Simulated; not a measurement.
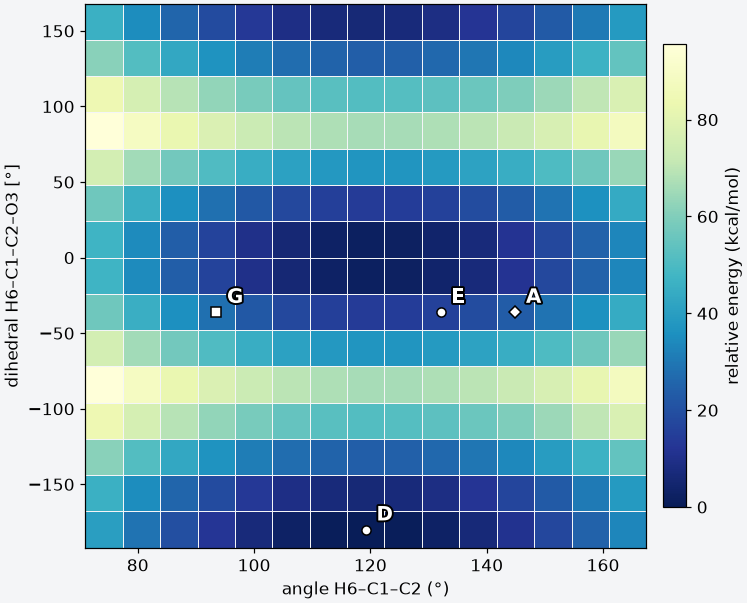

C3H7GaO, SMILES C=CO[CH2][GaH2]. Coordinates scanned: (1) angle H6–C1–C2; (2) dihedral H6–C1–C2–O3. Nothing is relaxed (all other coordinates rigid). The grid has 15 × 15 points. Points are written as (first, second). All energies are given in kcal/mol relative to the lowest grid point. Energies and slopes of some neighbouring points disagree (a jump in structure or state, or too coarse a mesh). The dihedral twists a double bond; near 90° a spin-restricted reference is unreliable. Level of theory: RKS SPW92 (LDA)/def2-SVP.

In the figure: one coloured cell a grid point, lettered points.

Q: Is D the lowest point of the computed grid?

A: Yes. D, at (119.2°, −180°), has the lowest energy of the grid.

Q: Rank the lettered points by energy, lowest first.

A: D (0 kcal/mol), E (16 kcal/mol), A (23 kcal/mol), G (28 kcal/mol).

Timing: the run behind this (12 atoms in its input) took 5 min of wall time on one thread of AMD EPYC 9R45 (Zen 5). The host was shared with other jobs. The program was a development build.
